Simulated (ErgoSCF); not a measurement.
**A workflow on BNH2O (SMILES BN=O)**

Aim: the response to a field (HF/6-31++G**), then the response to a field (HF/6-31++G**), then the polarisability (HF/6-31++G**), then the response to a field (HF/6-31++G**), then the energy (CAM-B3LYP/6-31G*), then a single-point energy (CAM-B3LYP/6-31G*), then a single-point energy (CAM-B3LYP/6-31G*) of BNH2O. 

The results are computed with ErgoSCF 3.8.

### Step 1. The system as given

BNH2O: 5 atoms, total charge 0, spin state singlet. SMILES: `BN=O`. The coordinates come from a GFN2-xTB relaxation. This is one conformer, not always the lowest.

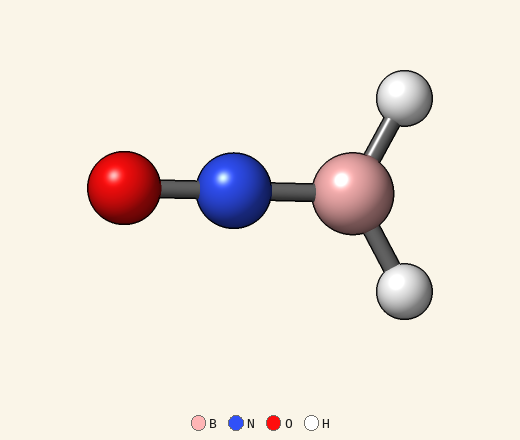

Viewed from a chosen angle; boron pink, nitrogen blue, oxygen red, hydrogen white.

### Step 2. The response to a field at HF/6-31++G(d,p) (spherical functions, threshold j 1e-07, threshold k 1e-07) (run 1)

run.inp reads:

```
set_nthreads(1)
molecule_inline Angstrom
B       -0.303260       0.384710      -0.206480
N        0.435210      -0.552070       0.296940
O        1.113730      -1.415380       0.760240
H       -1.158940       0.091910      -0.941520
H       -0.086740       1.490830       0.090820
EOF
lr.max_iterations = 30
scf.max_number_of_iterations = 70
basis = "6-31++G**"
J_K.threshold_2el_J = 1e-07
tmpdir = "."
lr.convergence_threshold = 0.0001
scf.use_diagonalization = 1
scf.output_mulliken_pop = 1
J_K.threshold_2el_K = 1e-07
get_polarisability "HF" all 0.077
```

The basis set 6-31++G** is read from a file made from the Basis Set Exchange's data (not shown).

Started as:

```bash
ergo run.inp
```

What it wrote:

```text
INMA ERGO version 3.8
[... 36 lines left out ...]
INSC nuclearEnergy, energy_2el, energy = 58.612788, 87.058899, -121.829038
[... 31 lines left out ...]
INSC nuclearEnergy, energy_2el, energy = 58.612788, 113.531329, -155.029589
[... 29 lines left out ...]
INSC nuclearEnergy, energy_2el, energy = 58.612788, 112.912748, -155.054761
[... 35 lines left out ...]
INSC nuclearEnergy, energy_2el, energy = 58.612788, 112.912748, -155.054761
[... 35 lines left out ...]
INSC nuclearEnergy, energy_2el, energy = 58.612788, 112.912748, -155.054761
[... 14 lines left out ...]
INSC SCF: dipole_moment_z [atomic units] =      -0.17996135
[... 51 lines left out ...]
REMA Response << Z | Z >> at freq     0.077000000:      -19.778494
```

Wall time 53 s (1 thread of Arm Neoverse V2, shared host); peak memory 0.26 GiB.

The run stopped without converging.

### Step 3. The response to a field at HF/6-31++G(d,p) (spherical functions, threshold j 1e-08, threshold k 1e-08) (run 2)

run.inp: that of step 2 with these lines changed.

```diff
@@ -11,3 +11,3 @@
 basis = "6-31++G**"
-J_K.threshold_2el_J = 1e-07
+J_K.threshold_2el_J = 1e-08
 tmpdir = "."
@@ -16,3 +16,3 @@
 scf.output_mulliken_pop = 1
-J_K.threshold_2el_K = 1e-07
+J_K.threshold_2el_K = 1e-08
 get_polarisability "HF" all 0.077
```

The basis set 6-31++G** is read from a file made from the Basis Set Exchange's data (not shown).

Started as:

```bash
ergo run.inp
```

What it wrote:

```text
[...]
INSC SCF_general constructor, number of basis functions: 66
[...]
INSC Energy   1 =        -50.71556539099
[...]
INDE E_LUMO =          0.04777577909
[...]
INSC Energy  18 =       -155.05475278771  ( diff      0.000000000030383 )
[...]
RESC CONVERGED after  18 iterations.
RESC FINAL ENERGY:       -155.05475278771
[...]
INSC SCF: dipole_moment_x [atomic units] =      -0.26433643
INSC SCF: dipole_moment_y [atomic units] =       0.33541879
INSC SCF: dipole_moment_z [atomic units] =      -0.17996439
[...]
```

Run time: 27 s. Hardware: 1 thread of Arm Neoverse V2, shared host; peak memory 0.26 GiB.

Runs 3 to 6 aren't shown in full; the table further down has their settings and results.

### Step 4. The energy at CAM-B3LYP/6-31G(d) (spherical functions, subspace error 1e-08) (run 7)

molecule.xyz reads:

```xyz
5
BH2NO
B     -0.303260     0.384710    -0.206480
N      0.435210    -0.552070     0.296940
O      1.113730    -1.415380     0.760240
H     -1.158940     0.091910    -0.941520
H     -0.086740     1.490830     0.090820
```

ergo.in reads:

```
set_nthreads(1)
molecule "molecule.xyz"
scf.convergence_threshold = 1e-06
spin_polarization = 0
tmpdir = "."
scf.max_number_of_iterations = 70
scf.purification_subspace_err_limit = 1e-08
basis = "6-31G*"
scf.output_mulliken_pop = 1
run "Camb3lyp"
```

The basis set 6-31G* is read from a file made from the Basis Set Exchange's data (not shown).

Started as:

```bash
ergo ergo.in
```

What it wrote:

```text
[...]
INSC SCF_general constructor, number of basis functions: 46
[...]
INSC Energy   1 =        -69.85599313395
[...]
INDE PURIFICATION CONVERGED after 24 iterations
[...]
INDE PURIFICATION CONVERGED after 34 iterations
[...]
INDE PURIFICATION CONVERGED after 30 iterations
[...]
INDE PURIFICATION CONVERGED after 30 iterations
[...]
INDE E(LUMO) - E(HOMO) <=          0.31259372284 =          8.50610857097 eV
[...]
INSC Energy  22 =       -155.86439455838  ( diff     -0.000000000681524 )
[...]
RESC CONVERGED after  22 iterations.
RESC FINAL ENERGY:       -155.86439455838
[...]
INSC SCF: dipole_moment_x [atomic units] =      -0.13491375
INSC SCF: dipole_moment_y [atomic units] =       0.17142988
INSC SCF: dipole_moment_z [atomic units] =      -0.09195302
[...]
```

Wall time 8.7 s (1 thread of Arm Neoverse V2, shared host); peak memory 0.26 GiB.

### Step 5. The series

| run | level | threshold j | threshold k | task | energy (Eh) | wall time |
| --- | --- | --- | --- | --- | --- | --- |
| 1 | HF/6-31++G** (spherical functions, threshold j 1e-07, threshold k 1e-07) | 1e-07 | 1e-07 | polarizability | not converged | 53 s |
| 2 | HF/6-31++G** (spherical functions, threshold j 1e-08, threshold k 1e-08) | 1e-08 | 1e-08 | polarizability | -155.054753 | 27 s |
| 3 | HF/6-31++G** (spherical functions, threshold j 1e-10, threshold k 1e-10) | 1e-10 | 1e-10 | polarizability | -155.054753 | 29 s |
| 4 | HF/6-31++G** (spherical functions, threshold j 1e-12, threshold k 1e-12) | 1e-12 | 1e-12 | polarizability | -155.054753 | 31 s |
| 5 | CAM-B3LYP/6-31G* (spherical functions, subspace error 0.0001) | – | – | energy | -155.864395 | 8.7 s |
| 6 | CAM-B3LYP/6-31G* (spherical functions, subspace error 1e-06) | – | – | energy | -155.864395 | 8.7 s |
| 7 | CAM-B3LYP/6-31G* (spherical functions, subspace error 1e-08) | – | – | energy | -155.864395 | 8.7 s |

### Step 6. What came out

```
                              quantity          value
 run 7, CAM-B3LYP/6-31G*: total energy  -155.86439 Eh
run 7, CAM-B3LYP/6-31G*: dipole moment         0.60 D
```

In words: The dipole moment runs from 0.60 D (CAM-B3LYP/6-31G*) to 1.18 D (HF/6-31++G**). The two ends differ in method and basis. All runs together took 2.8 min, the longest 53 s. 1 of the 7 runs gave no usable result.
